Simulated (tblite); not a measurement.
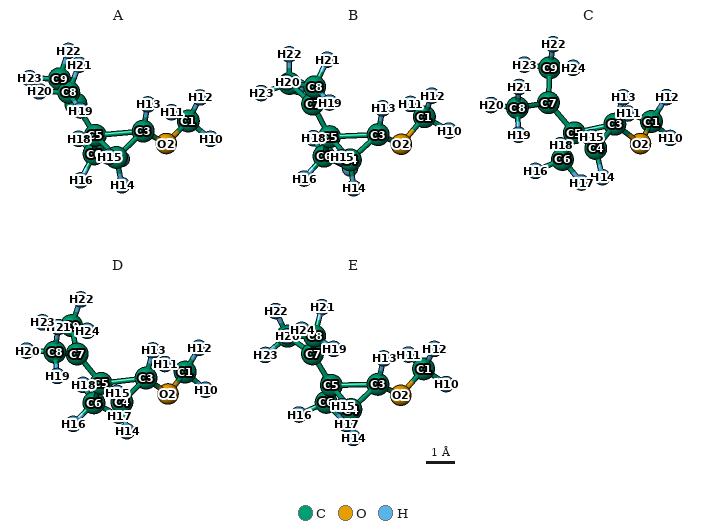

5 geometries from one relaxation of C$_{8}$H$_{15}$O (charge +1), in shuffled order. A ball-and-stick model, seen at a tilt.

All numbers below come from GFN2-xTB geometry optimisation, gas phase (tblite). 

Question: Order the frames from highest to lowest energy.

Answer: C, D, A, B, E. They are steps 0, 34, 48, 84, 162, at +1.227 eV, +0.609 eV, +0.279 eV, +0.067 eV relative to the last. After 162 geometry steps the energy has fallen by 1.227 eV. H19 moves most after the best rigid fit: 2.30 Å. Largest moves by element: H 2.30 Å, C 1.44 Å, O 0.21 Å. Near-neighbour distances that change, for instance: C3–C5 1.514 → 1.763 Å, O2–C3 1.463 → 1.311 Å, C5–C7 1.472 → 1.383 Å, C3–C4 1.498 → 1.454 Å. Bond angles that change, for instance: C3–C4–C5 60.5° → 72.2°, C5–C3–H13 119.7° → 109.5°, C3–C5–C4 59.5° → 51.8°. Groups turn about C5–C7 by about 80°, C7–C9 by about 55°, C1–O2 by about 20°.

The GFN2-xTB geometry optimisation behind this (24 atoms in its input) took 1.6 s on one thread of Arm Neoverse V1, with a peak memory of 0.18 GiB. The host was shared with other jobs.
